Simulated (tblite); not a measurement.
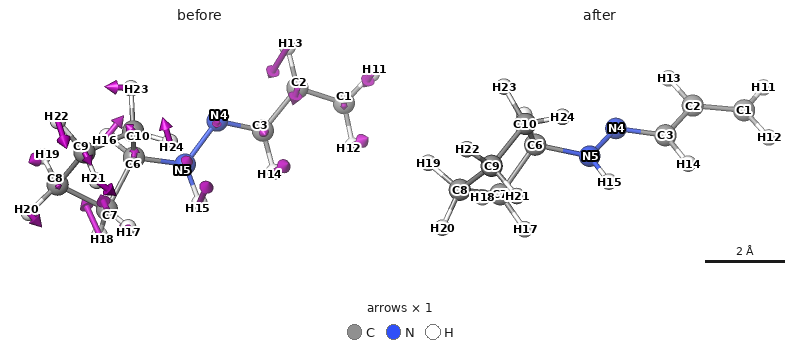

The structure of C₈H₁₄N₂ before (left) and after (right) a relaxation, at one scale. The purple arrows give the displacements, at their true length.

Style: ball-and-stick. Shown at a tilt.

Level of theory: tblite, GFN2-xTB geometry optimisation, gas phase. 

**What changed between the two?**

The largest move after the best rigid fit is that of H13, 1.36 Å. By element the largest moves are H 1.36 Å, C 0.65 Å, N 0.40 Å. Near-neighbour distances that change, for instance: N4–N5 1.429 → 1.316 Å, C6–C10 1.511 → 1.550 Å, N5–H15 1.050 → 1.020 Å, C3–N4 1.309 → 1.279 Å. Among the angles between lasting bonds that change: C6–C7–C8 96.3° → 105.1°, H17–C7–H18 116.5° → 108.1°, C1–C2–C3 115.8° → 124.0°. Among other motions, torsion angles change about N5–C6 by about 55°, C6–C10 by about 40°, C6–C7 by about 40°. After 191 geometry steps the energy has fallen by 1.039 eV.
